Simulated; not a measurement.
## What other settings do to the phonons of CaCd2AsP (built on the sites of a database entry of CaCd2P2)

Aim: a phonon run on CaCd2AsP (built on the sites of a database entry of CaCd2P2) at the usual settings, then tests of other inputs against it.

Calculated with an electronic-structure code; DFT r2SCAN, scalar-relativistic, plane waves, PAW.

The structure was built from a prototype and need not be the compound's stable phase.

### Step 1. Starting point

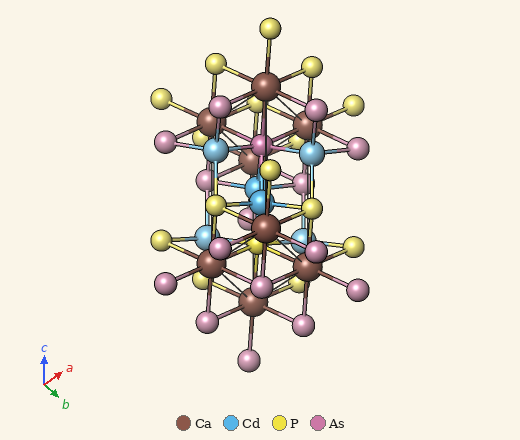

Start, viewed from a free direction; calcium brown, cadmium blue, phosphorus yellow, arsenic pink. Some periodic images of atoms are drawn too.

### Step 2. Zone-centre response

The cell comes from relaxations at this level that are not shown. The zone centre comes first: it holds the modes that light can see, as far as symmetry allows. The response to a homogeneous field gives the Born charges and the dielectric tensor.

input.yaml reads:

```yaml
crystal:
  lattice:
    - [4.3481356135, 2.9093e-06, 0.0]
    - [-2.1740703263, 3.7655944457, 0.0]
    - [0.0, 0.0, 7.1184589864]
  atoms:
    - { symbol: Ca, position: [0.0, 0.0, 0.0047877467] }
    - { symbol: Cd, position: [0.3333333333, 0.6666666667, 0.6305402024] }
    - { symbol: Cd, position: [0.6666666667, 0.3333333333, 0.3590679835] }
    - { symbol: P, position: [0.3333333333, 0.6666666667, 0.2419037035] }
    - { symbol: As, position: [0.6666666667, 0.3333333333, 0.763700364] }
kpoints:
  mp_grid: { grid: [6, 6, 4] }
hamiltonian:
  xc: r2scan
scf:
  occupations: { method: fixed }
output:
  eigenvalues: true
phonons:
  method: dfpt
  dielectric: true
  rigid_motions: translations
```

Command:

```bash
$ dft run input.yaml --threads 8 --pin off --max-ram 14336MiB --backend cpu --events-out ev --progress --plain --runs-dir out
```

Numbers of over 12 decimals in the logs are rounded to 6 here.

What it wrote:

```text
Engine: dft, aarch64-unknown-linux-gnu
Pseudopotentials: kind: paw
Pseudopotential: Ca, paw, valence charge 10, recommended cutoff 500 eV (meta_gga), Ca.paw
Pseudopotential: Cd, paw, valence charge 20, recommended cutoff 500 eV (meta_gga), Cd.paw
Pseudopotential: P, paw, valence charge 5, recommended cutoff 500 eV (meta_gga), P.paw
Pseudopotential: As, paw, valence charge 15, recommended cutoff 500 eV (meta_gga), As.paw
Functional definition: r2SCAN
  parameter k0 = 0.174
  parameter k1 = 0.065
  parameter a1 = 4.9479
  exchange = r2scan_x(k0 = k0, k1 = k1, a1 = a1)
  correlation = r2scan_c
Crystal: 5 atoms, lattice volume = 116.553 Å³
Basis set: ecut = 500 eV, 2947 PW (Γ), exchange–correlation on 192×192×324 points (216 copies of the dense FFT grid, shifted against one another)
Bands: 42, of which v1, the nominal top of the filled ones, is band 35 counted from 1 (34 counted from 0)
Symmetry: 6 space group operations
k-points: 47 of 144 (irreducible under 2 space group operations, time reversal used)
Non-local potential: Ca, projectors of the file, l = 0: 3, l = 1: 2, l = 2: 2
Non-local potential: Cd, projectors of the file, l = 0: 3, l = 1: 2, l = 2: 2, l = 3: 1
Non-local potential: P, projectors of the file, l = 0: 2, l = 1: 2, l = 2: 2
Non-local potential: As, projectors of the file, l = 0: 2, l = 1: 2, l = 2: 3, l = 3: 1
PAW form: soft (Blöchl's): semilocal exchange-correlation on the pseudo side does not see the compensation charge
PAW frozen core: Ca, regenerated for the run's functional (the file was generated under x = pbe(κ = 0.804, μ = 0.219515), c = pbe(β = 0.066725))
PAW frozen core: Cd, regenerated for the run's functional (the file was generated under x = pbe(κ = 0.804, μ = 0.219515), c = pbe(β = 0.066725))
PAW frozen core: P, regenerated for the run's functional (the file was generated under x = pbe(κ = 0.804, μ = 0.219515), c = pbe(β = 0.066725))
PAW frozen core: As, regenerated for the run's functional (the file was generated under x = pbe(κ = 0.804, μ = 0.219515), c = pbe(β = 0.066725))
PAW one-centre angular grid: Ca, 302 points (default); XC on 160 Gauss nodes
PAW one-centre angular grid: Cd, 590 points (default); XC on 160 Gauss nodes
PAW one-centre angular grid: P, 302 points (default); XC on 160 Gauss nodes
PAW one-centre angular grid: As, 590 points (default); XC on 160 Gauss nodes
Initial density: superposition of atomic densities (neutral atoms: chi_scale 0, normalization atom), corrected by the library's trained network
Initial wavefunctions: pseudopotential atomic-orbital guess
Functional: x = r2scan, c = r2scan; τ floored in thin density (d = 2e-4 eV/Å³)
SCF iter   1: F=—  HF=-23985.368835 eV  |F-HF|=—  |Δ(HF+E_count)|=         —  Δρ=6.07e-3  dr2=4.98e-2  dr2_τ=2.85e-2  ethr=1.77e-3  ⟨swp⟩=5.0  Hψ=6454  notcnv=0  defer=213
preconditioner: auto → Resta (q_TF=auto, 2.506 Å⁻¹)  ε∞=3.9  [insulator: Δε(μ)=0.969 eV  Ē_g=13.007 eV  n_scr=34 (ndim 8)  ℏωp=22.3 eV  f_vac=0.032  ε∞_Penn≈3.9]
SCF iter   2: F=—  HF=-23985.418273 eV  |F-HF|=—  |Δ(HF+E_count)|=   4.94e-2  Δρ=3.18e-3  dr2=9.69e-3  dr2_τ=8.06e-4  ethr=7.12e-5  ⟨swp⟩=3.3  Hψ=3785  notcnv=0  defer=235
SCF iter   3: F=—  HF=-23985.418171 eV  |F-HF|=—  |Δ(HF+E_count)|=   1.02e-4  Δρ=1.08e-3  dr2=1.12e-3  dr2_τ=6.91e-5  ethr=1.38e-5  ⟨swp⟩=3.7  Hψ=3096  notcnv=0  defer=235
SCF iter   4: F=—  HF=-23985.418391 eV  |F-HF|=—  |Δ(HF+E_count)|=   2.19e-4  Δρ=2.75e-4  dr2=7.87e-5  dr2_τ=5.70e-6  ethr=1.60e-6  ⟨swp⟩=2.4  Hψ=3207  notcnv=0  defer=235
SCF iter   5: F=—  HF=-23985.418418 eV  |F-HF|=—  |Δ(HF+E_count)|=   2.73e-5  Δρ=9.23e-5  dr2=1.33e-5  dr2_τ=4.95e-7  ethr=1.12e-7  ⟨swp⟩=2.0  Hψ=3098  notcnv=0  defer=235
SCF iter   6: F=—  HF=-23985.418424 eV  |F-HF|=—  |Δ(HF+E_count)|=   6.35e-6  Δρ=3.04e-5  dr2=9.74e-7  dr2_τ=6.91e-8  ethr=1.90e-8  ⟨swp⟩=2.1  Hψ=2854  notcnv=0  defer=234
SCF iter   7: F=—  HF=-23985.418428 eV  |F-HF|=—  |Δ(HF+E_count)|=   3.48e-6  Δρ=6.72e-6  dr2=6.81e-8  dr2_τ=2.29e-9  ethr=1.39e-9  ⟨swp⟩=3.0  Hψ=4251  notcnv=0  defer=224
SCF iter   8: F=—  HF=-23985.418428 eV  |F-HF|=—  |Δ(HF+E_count)|=   2.85e-8  Δρ=2.21e-6  dr2=6.32e-9  dr2_τ=2.12e-10  ethr=9.73e-11  ⟨swp⟩=2.0  Hψ=2749  notcnv=0  defer=220
SCF iter   9: F=—  HF=-23985.418428 eV  |F-HF|=—  |Δ(HF+E_count)|=   1.81e-9  Δρ=4.99e-7  dr2=2.14e-10  dr2_τ=2.36e-11  ethr=9.03e-12  ⟨swp⟩=2.0  Hψ=3312  notcnv=0  defer=218
SCF iter  10: F=-23985.418428 eV  HF=-23985.418428 eV  |F-HF|=0.00e0  |Δ(HF+E_count)|=  1.02e-10  Δρ=9.64e-8  dr2=1.10e-11  dr2_τ=5.16e-13  ethr=1.00e-12  ⟨swp⟩=16.9  Hψ=13296  notcnv=0
SCF 1 converged in 10 iterations: F = -23985.418428 eV  dr2 = 1.10e-11
  greatest PAW one-centre occupation: 1.001 electrons in one spin orbital (limit 2), on the Cd atom at site 2 (counted from 0), in its partial waves of l = 1
DFPT response loops at Γ: preconditioner auto → Resta (q_TF=auto, 2.506 Å⁻¹)  ε∞=7.8 (no band partly filled); β = 1.00, the filter's whole step (`scf.mixing.beta` (0.50) is not read by the response loops at its default; to damp them type it under 1.00, their step now; it binds the ground state too); Broyden in place of MSR1
── the response to a field inside a basis, on 14×14×8 k-points: an SCF that follows is theirs, and a resumed run solves both again ──
Bands: 36, of which v1, the nominal top of the filled ones, is band 35 counted from 1 (34 counted from 0)
k-points: 420
Initial density: handed on by an earlier stage of this run
Initial wavefunctions: pseudopotential atomic-orbital guess (no wavefunctions were taken with the density)
Eigensolver: Dense (420 Hₖ)
SCF iter   1: F=—  HF=-23985.299793 eV  |F-HF|=—  |Δ(HF+E_count)|=         —  Δρ=3.97e-4  dr2=9.74e-5  dr2_τ=3.64e-5  ethr=1.00e-1
preconditioner: auto → Resta (q_TF=auto, 2.506 Å⁻¹)  ε∞=6.1  [insulator: Δε(μ)=1.077 eV  Ē_g=9.152 eV  n_scr=34 (ndim 8)  ℏωp=20.6 eV  f_vac=0.031  ε∞_Penn≈6.1]
SCF iter   2: F=—  HF=-23985.299842 eV  |F-HF|=—  |Δ(HF+E_count)|=   4.92e-5  Δρ=2.01e-4  dr2=2.45e-5  dr2_τ=5.13e-6  ethr=1.39e-7
SCF iter   3: F=—  HF=-23985.299860 eV  |F-HF|=—  |Δ(HF+E_count)|=   1.81e-5  Δρ=5.02e-5  dr2=2.93e-6  dr2_τ=2.09e-7  ethr=3.49e-8
SCF iter   4: F=—  HF=-23985.299861 eV  |F-HF|=—  |Δ(HF+E_count)|=   8.92e-7  Δρ=1.23e-5  dr2=1.94e-7  dr2_τ=1.45e-8  ethr=4.19e-9
SCF iter   5: F=-23985.299861 eV  HF=-23985.299861 eV  |F-HF|=7.91e-9  |Δ(HF+E_count)|=   1.20e-7  Δρ=5.31e-6  dr2=3.96e-8  dr2_τ=2.83e-9  ethr=2.77e-10
SCF 1 converged in 5 iterations: F = -23985.299861 eV  dr2 = 3.96e-8
  greatest PAW one-centre occupation: 1.001 electrons in one spin orbital (limit 2), on the Cd atom at site 1 (counted from 0), in its partial waves of l = 1
DFPT response loops at Γ: preconditioner auto → Resta (q_TF=auto, 2.506 Å⁻¹)  ε∞=7.5 (no band partly filled); β = 1.00, the filter's whole step (`scf.mixing.beta` (0.50) is not read by the response loops at its default; to damp them type it under 1.00, their step now; it binds the ground state too); Broyden in place of MSR1
WARN: field response: ε∞ stands inside a basis, on 14×14×8 points; the force constants stand on the 6×6×4 k-mesh, whose period is 8.52 times the interband length at k = (0.0000, 0.0000, 0.0000), direct gap 0.983 eV, under 14: take them and everything formed from them as unconverged, and compare with a denser kpoints.mp_grid
SCF converged after 10 iterations
Free energy (F): -23985.418428 eV
Harris-Foulkes:  -23985.418428 eV  (|F-HF|=0.00e0)
Internal energy: -23985.418428 eV  (E = F + TS)
E sigma→0 (E₀):  -23985.418428 eV
Fermi energy:    9.870921 eV
--- Per-component energies (eV) ---
  E_band       = -1350.234998
  E_kinetic    = 1462.176710
  E_local      = -10483.597984  (includes V_loc(G=0)·N_el)
  E_nonlocal   = -506.014693
  E_hartree    = 4965.037515
  E_xc         = -607.852265
  E_vxc        = -837.476485  (∫ρ·V_xc dr)
  E_paw        = -11498.001062  (= ΣΔE_a)
  E_vpaw       = -969.022090  (= ΣTr[D̂ρ^β])
  E_aug_tail   = 0.000003  (compensation charges beyond the density's cutoff)
  E_vtau       = 53.624441  (kinetic-family band-sum trace: ∫τ·v_τ [+ j·A + Jᵃ·Aᵃ] dr)
  E_ewald      = -7314.268194
  E_core_change = -2.898457  (= ΣΔE_core)
  E_smearing   = -0.000000  (= −TS)
  E_closure    = -0.000000  (closes the sum)
  Σ components = -23985.418428   (vs F -23985.418428, Δ=0.00e0)
--- Band table (eV; the first three rows and the last of 47) ---
  k-point 0: bands = [... 31 lower, 8.5746, 9.7364, 9.8709, 9.8709, 10.8542, 11.1670, 12.6566, 12.8728, ... 3 higher]
  k-point 1: bands = [... 31 lower, 8.6990, 8.7300, 9.6500, 9.6500, 11.0496, 11.7890, 12.9455, 12.9455, ... 3 higher]
  k-point 2: bands = [... 31 lower, 8.9094, 8.9094, 9.3531, 9.3531, 11.1165, 11.9797, 12.9453, 12.9453, ... 3 higher]
  k-point 46: bands = [... 31 lower, 6.9260, 7.2764, 8.0169, 8.3481, 12.2097, 12.6392, 13.1511, 13.8336, ... 3 higher]
--- Phonons (Γ-DFPT): 10 representative perturbations + reference, on 47 of 144 k-points (Σ response iterations 81) ---
  k mesh reduced under 2 symmetry operations, with k and −k counted as one. Each operation leaves every solved perturbation unchanged. A smaller set is not considered because the functional reads the kinetic-energy density
  ASR residual: 1.118e-4 → 0.000e0 eV/Å²; symmetrization residual: 3.743e-4 eV/Å²
  ASR residual per site (eV/Å²): 1.12e-4 2.44e-5 1.93e-5 7.90e-5 2.96e-5
  Γ frequencies (cm⁻¹): 0.00 0.00 0.00 70.89 70.89 98.87 130.34 130.34 136.22 175.46 175.46 193.81 222.59 225.37 225.37
  ε∞ (high-frequency dielectric tensor):
       10.864108    -0.000000     0.000000
       -0.000000    10.864108    -0.000000
        0.000000    -0.000000    10.329147
  ε⁰ (static dielectric tensor: ions relaxed, cell fixed):
       19.169739    -0.000000     0.000000
       -0.000000    19.169739    -0.000000
        0.000000    -0.000000    24.426363
  ε⁰ − ε∞ (ionic part):
        8.305632    -0.000000     0.000000
       -0.000000     8.305632     0.000000
        0.000000     0.000000    14.097216
  softest optical mode at Γ: 70.89 cm⁻¹; the repairs (sum rule, projections) moved no ω² at Γ by more than (7.07 cm⁻¹)²
  Born effective charges Z* (e; rows j = field, columns β = displacement):
    site 0:
         2.51688   -0.00000    0.00000
        -0.00000    2.51688   -0.00000
         0.00000    0.00000    3.16916
    site 1:
         2.13843   -0.00000    0.00000
        -0.00000    2.13843   -0.00000
         0.00000   -0.00000    1.66553
    site 2:
         2.15104   -0.00000    0.00000
        -0.00000    2.15104   -0.00000
         0.00000   -0.00000    1.86980
    site 3:
        -3.47434    0.00000   -0.00000
         0.00000   -3.47434    0.00000
        -0.00000    0.00000   -3.47231
    site 4:
        -3.33201    0.00000   -0.00000
         0.00000   -3.33201    0.00000
        -0.00000    0.00000   -3.23218
  Z* charge neutrality: 4.549e-3 e pre-enforcement
  solved inside a basis spanned on kpoints, on 14×14×8 k-points transformed towards the longest dipole: ε∞ is read to err by 5.8e-2, Z* by 3.4e-2 e (field_mesh: kpoints solves on kpoints); Z* is corrected for what the basis lacks
  optical modes at Γ without the LO–TO term, one row a degenerate level:
      ω (cm⁻¹)  modes    IR ((D/Å)²/amu)
         70.89      2             0.0019
         98.87      1             0.2705
        130.34      2             0.2793
        136.22      1             9.8788
        175.46      2            14.8414
        193.81      1             4.0870
        222.59      1             5.0297
        225.37      2            20.7664
  optical modes at Γ + LO–TO along q̂ = [1.0000, 0.0000, 0.0000]:
      ω (cm⁻¹)  modes    IR ((D/Å)²/amu)
         70.89      1             0.0010
         70.90      1             0.0003
         98.87      1             0.2705
        130.34      1             0.1396
        130.71      1             0.0236
        136.22      1             9.8788
        175.46      1             7.4207
        190.92      1             1.2485
[...]
optical modes at Γ + LO–TO along q̂ = [0.0000, 1.0000, 0.0000]:
      ω (cm⁻¹)  modes    IR ((D/Å)²/amu)
[...]
193.81      1             4.0870
        222.59      1             5.0297
        225.37      1            10.3832
        274.33      1            16.6722
  optical modes at Γ + LO–TO along q̂ = [0.0000, 0.0000, 1.0000]:
      ω (cm⁻¹)  modes    IR ((D/Å)²/amu)
         70.89      2             0.0019
         99.56      1             0.0217
        130.34      2             0.2793
        164.50      1             1.7270
        175.46      2            14.8414
        205.91      1             1.0949
        225.37      2            20.7664
        264.96      1            16.4224
```

Run time: 6.3 min. Hardware: 8 threads of Arm Neoverse V2, shared host; peak memory 6.4 GiB.

The column dr2 measures how far the density is from self-consistency, as an energy; F and HF (Harris–Foulkes) agree once it is small.

This step gave:

```
gap on the k-mesh                                       : 0.9833 eV
volume per atom                                         : 23.31 Å³
sum-rule residual before enforcement                    : 1.12e-4 eV/Å²
miss of the charge sum rule                             : 0.004549 e
estimated error of the dielectric tensor                : 0.05815
estimated error of the Born charges                     : 0.03414 e
point group                                             : 3m
highest optical mode at the zone centre (no LO-TO term) : 225.4 cm⁻¹
lowest optical zone-centre mode                         : 70.89 cm⁻¹
mean high-frequency dielectric constant                 : 10.69
largest Born charge (third of the trace)                : -3.474 e
mean static dielectric constant                         : 20.92
top of the zone-centre spectrum with the field          : 274.3 cm⁻¹
```

Without the LO-TO term. Patterns of degenerate modes are one choice out of their space. The modes at Γ (shares of kinetic energy by element, %):

```
mode  frequency (cm⁻¹)  symmetry  Ca %  Cd %  P %  As %
   1               0.0  acoustic    11    61    8    20
   2               0.0  acoustic    11    61    8    20
   3               0.0  acoustic    11    61    8    20
   4              70.9         E     0    77    8    15
   5              70.9         E     0    77    8    15
   6              98.9        A1     0    99    1     0
   7             130.3         E    72    24    1     3
   8             130.3         E    72    24    1     3
   9             136.2        A1     2    25    6    66
  10             175.5         E    14    24    0    62
  11             175.5         E    14    24    0    62
  12             193.8        A1    87    13    0     0
  13             222.6        A1     0     2   84    14
  14             225.4         E     3    14   82     1
  15             225.4         E     3    14   82     1
```

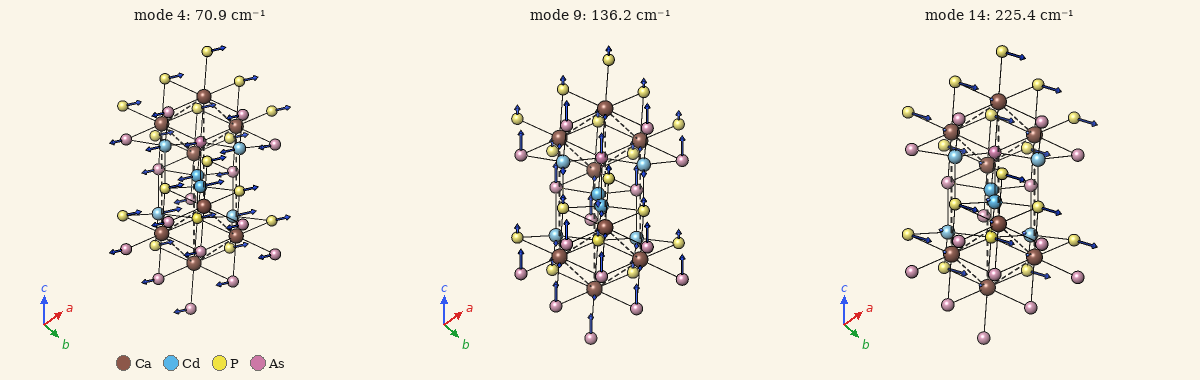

Displacement patterns of modes 4, 9 and 14 at Γ; arrows are exaggerated. Some periodic images of atoms are drawn too.

Before it was imposed, the acoustic sum rule was missed by 1.1e-4 eV/Å² and the charge sum rule by 0.0045 e. Small misses are needed for a sound result but don't prove that mesh and cutoff are converged. The lowest optical mode is real, 70.9 cm⁻¹.

The log warns of the k mesh: “the force constants stand on the 6×6×4 k-mesh, whose period is 8.52 times the interband length at k = (0.0000, 0.0000, 0.0000), direct gap 0.983 eV, under 14: take them and everything formed from them as unconverged”.

(Part 1 of 2 ends here.)

[Logs are printed without paths, hosts, clocks, repeated set-up lines and the standing remarks that a program may print on its own settings, such as how far it seeks lower states.]

[Hosts, paths, dates, database ids (printed as entryN), source tags and the programs' standing remarks are cut or masked in the printed files.]
